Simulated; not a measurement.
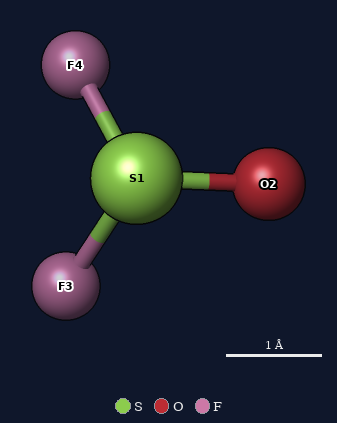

Fig. 1: The structure as given in the input (ball-and-stick view, seen at a tilt; atoms are numbered from 1 in the order of the input).

## SOF₂: single-point calculation

SOF₂, computed with RPA (PBE)/def2-SVP, RKS.

The geometry was optimised with wB97X-V/def2-SVP.

Input file:
```yaml
crystal:
  periodic: [false, false, false]
  atoms:
    - {symbol: S, position_ang: [0.079167, -0.120793, 0.143178]}
    - {symbol: O, position_ang: [1.154789, -0.881558, -0.427732]}
    - {symbol: F, position_ang: [-1.173760, -0.264046, -0.862857]}
    - {symbol: F, position_ang: [0.328005, 1.417498, -0.274189]}
basis:
  gaussian:
    orbitals: def2-SVP
hamiltonian:
  xc: pbe
correlation:
  method: rpa
  frozen_orbitals: {F: 1, O: 1, S: 5}
```

Run as:
```bash
dft run job.yaml --threads 1 --pin off --max-ram 3480MiB --events-out events.jsonl --progress --plain --runs-dir runs
```

Output:
```
Functional definition: PBE
  name "PBE"
  parameter kappa = 0.804
  parameter beta = 0.06672455060314922
  exchange = pbe_x(kappa = kappa, mu = beta*pi^2/3)
  correlation = pbe_c(beta = beta)
545 factors; integrals over basis functions are off by at most 9.8e-4 eV
mean field evaluation 1: about -18285.6197 eV, gradient 6.9e1 eV
mean field evaluation 2: about -18285.6214 eV, gradient 6.9e1 eV
mean field evaluation 4: about -18288.1677 eV, gradient 5.8e1 eV
mean field evaluation 8: about -18293.9957 eV, gradient 7.0e-1 eV
mean field evaluation 16: about -18293.9949 eV, gradient 1.2e-4 eV
mean field -18293.99488366 eV, -672.2919118596 hartree, gradient 1.0e-6 eV, S^2 0.000000; 0 other end points of the search recorded, 0 dependent functions left out
8 core orbitals not correlated: weight in the atoms' cores, before any rotation towards them, 1.000 or more for the frozen orbitals, at most 0.000 for the correlated occupied ones
reference -18252.81814077 eV, -670.7786944689 hartree; 13, 13 occupied and 39, 39 virtual orbitals, 545 factors
Total energy: -18280.91616902 eV, -671.8112779615 hartree
```

Results in brief:

```tsv
quantity	value
outcome	converged
total energy	−671.811278 hartree
SCF energy	−672.291912 hartree
correlation energy	−1.032583 hartree
basis functions	60
SCF solution under orbital rotations	stable
hardware	1 thread of Intel Xeon @ 2.50GHz (Skylake/Cascade Lake), 96 GiB of memory available, shared host
wall time	1.5 s
peak memory	0.12 GiB
```
